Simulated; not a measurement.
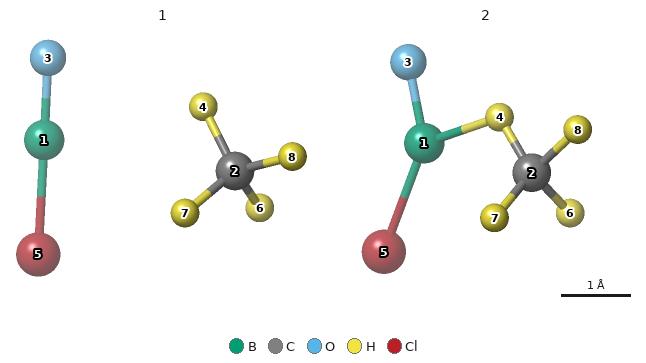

Two geometries of CH$_{4}$BClO (started from a transition state, displaced along its imaginary mode), drawn at one scale. One is the start of a relaxation, the other its converged end. The picture is a ball-and-stick view, seen from a free direction.

These are results of RKS PBE0-D4/def2-TZVP, not measurements. (force threshold 0.005 eV/Å; at most 200 steps)

> Which of the two is the end point?

Structure 1 is the relaxed one. The energy falls by 1.639 eV in 11 accepted moves (12 points after the start). The largest force component goes from 5.7 to 0.0028 eV/Å. The line search rejected the trial step at point 7 of the run, counted from 0. The largest move after the best rigid fit is that of B1, 1.05 Å. By element the largest moves are B 1.05 Å, H 0.79 Å, O 0.69 Å, C 0.49 Å, Cl 0.42 Å. Some distances before and after: B1–H4 1.455 → 2.993 Å, B1–C2 2.017 → 3.536 Å, C2–H4 0.988 → 1.090 Å, B1–Cl5 1.778 → 1.680 Å. Bonds break: B1–H4 (1.45 → 2.99 Å). Among the angles between lasting bonds that change: O3–B1–Cl5 141.2° → 179.6°, H4–C2–H8 88.9° → 109.4°, H4–C2–H6 117.8° → 109.7°.

The PBE0-D4/def2-TZVP run behind this (8 atoms in its input) took 21 s of wall time on 2 threads of Intel Xeon 6975P-C. Command: `dft run in.yaml --threads 2 --pin off --events-out ev --progress --plain --max-ram 4352MiB`. The host was shared with other jobs. The program was a development build.
